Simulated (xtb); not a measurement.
Geometry relaxation, with input and output: C₄H₆Br₂Si (part 3 of 3)

Continued. System: C₄H₆Br₂Si (Si(vinyl)2Br2), SMILES C=C[Si](Br)(Br)C=C. Method: GFN2-xTB (xtb 6.7.1 later snapshot).  The settings are looser than a standard set-up, so the numbers are not reference values.

Geometry of the input (Å):
```
Si -0.5525  -0.4077  -0.4674
C  -0.7809  -0.6541  1.3061
C  -1.4649  0.2193  2.0972
H  -0.2244  -1.5761  1.7213
H  -1.8798  1.1008  1.7598
H  -1.5342  0.0518  3.1570
C  1.3542  -0.2864  -0.9292
C  1.8948  0.8248  -1.5146
H  2.0169  -0.9887  -0.8337
H  1.3060  1.7525  -1.6913
H  2.9018  0.8831  -1.8051
Br -1.5744  1.3617  -1.1212
Br -1.3404  -2.1646  -1.6171
```

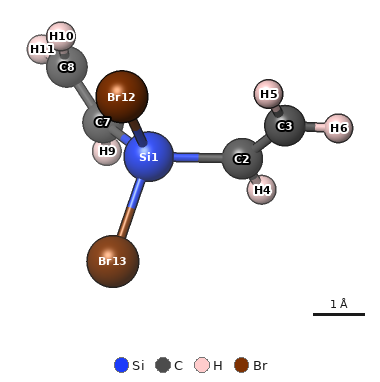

The geometry at step 4 of the log (ball-and-stick view, seen at a tilt; atoms are numbered from 1 in the order of the input).

Trajectory as extended XYZ, continued:
```
13
Properties=species:S:1:pos:R:3 step=3 energy=-585.57656
Si   -0.4663   -0.4029   -0.4980
C    -0.7350   -0.6399    1.3430
C    -1.4136    0.1871    2.1201
H    -0.3064   -1.5346    1.7763
H    -1.8907    1.0775    1.7372
H    -1.5493    0.0022    3.1756
C     1.3326   -0.2295   -0.9819
C     1.8727    0.8582   -1.5095
H     1.9798   -1.0884   -0.8242
H     1.2961    1.7445   -1.7223
H     2.9150    0.9003   -1.7840
Br   -1.5813    1.4035   -1.1760
Br   -1.3316   -2.1616   -1.5944
13
Properties=species:S:1:pos:R:3 step=4 energy=-585.58005
Si   -0.4643   -0.3984   -0.4965
C    -0.7398   -0.6449    1.3446
C    -1.4233    0.1818    2.1213
H    -0.3065   -1.5373    1.7798
H    -1.8762    1.0844    1.7416
H    -1.5563   -0.0012    3.1761
C     1.3386   -0.2285   -0.9889
C     1.8761    0.8586   -1.5215
H     1.9734   -1.0958   -0.8248
H     1.3012    1.7502   -1.7160
H     2.9209    0.9068   -1.7849
Br   -1.5924    1.4030   -1.1863
Br   -1.3291   -2.1622   -1.5827
13
Properties=species:S:1:pos:R:3 step=5 energy=-585.58101
Si   -0.4613   -0.3978   -0.4946
C    -0.7420   -0.6454    1.3451
C    -1.4207    0.1844    2.1216
H    -0.3100   -1.5394    1.7772
H    -1.8741    1.0862    1.7410
H    -1.5606   -0.0026    3.1747
C     1.3409   -0.2283   -0.9904
C     1.8774    0.8594   -1.5208
H     1.9704   -1.0967   -0.8255
H     1.3004    1.7504   -1.7136
H     2.9203    0.9077   -1.7895
Br   -1.5927    1.3977   -1.1846
Br   -1.3259   -2.1591   -1.5788
```

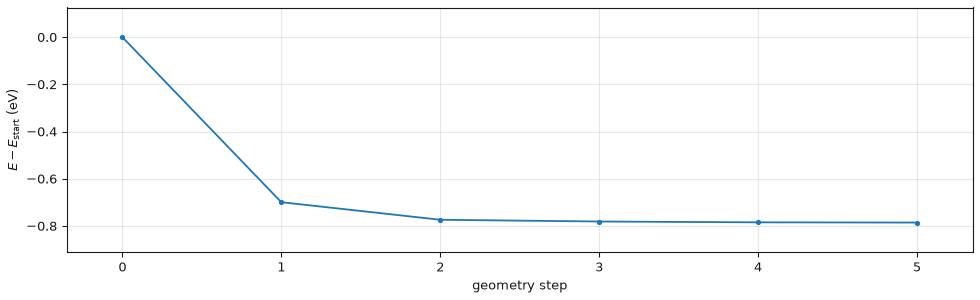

Progress of the relaxation, step by step (steps are counted from 0).

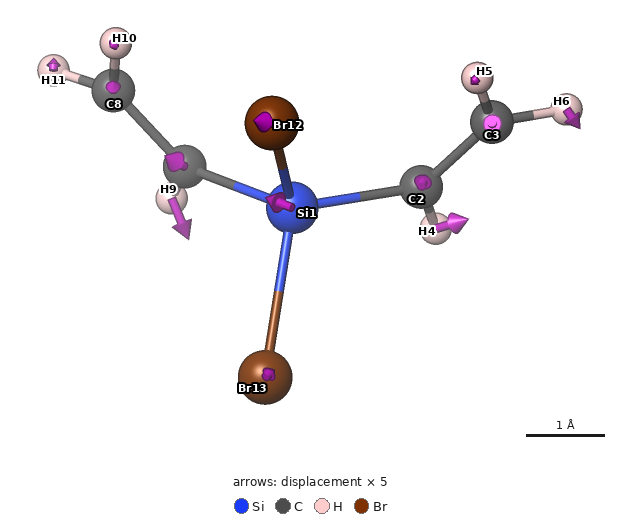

The starting structure with the displacements as pink arrows, magnified 5 times (ball-and-stick view, seen at a tilt). The two geometries are laid on each other by the best rigid fit. After 5 geometry steps the energy has fallen by 0.786 eV. The largest move after the best rigid fit is that of H9, 0.12 Å. Largest moves by element: H 0.12 Å, Si 0.10 Å, C 0.09 Å, Br 0.08 Å. Among the contacts that change: C7–H9 0.970 → 1.085 Å, Si1–C7 1.966 → 1.877 Å, Si1–Br12 2.145 → 2.232 Å, Si1–C2 1.805 → 1.877 Å. Among the angles that change: Si1–C7–H9 126.5° → 116.4°, C8–C7–H9 111.1° → 118.9°, C3–C2–H4 123.0° → 119.2°. (Atoms are counted from 1 in the order of the input.)

Key numbers:

- outcome: converged
- electrons treated: 40
- total energy: −21.519705 hartree
- dispersion energy: −0.012503 hartree
- basis functions: 52
- HOMO: −11.49 eV
- LUMO: −7.56 eV
- dipole moment: 5.63 D
- hardware: 1 thread of Arm Neoverse N1, 16 GiB of memory available, shared host
- peak memory: 0.073 GiB

Remarks:

Settings noted for this run: method = gfn2-xtb; task = optimise; opt_level = loose; x = {}; partner = base. These settings are looser than, or depart from, a standard set-up, so the numbers are not reference values for this system.

Time and hardware: the xtb run behind this (13 atoms in its input) took 0.15 s (wall time) on one thread of Arm Neoverse N1. Launch command: `xtb geom.xyz -o loose | tee out.txt`. The machine was shared with other jobs, which can slow a run.
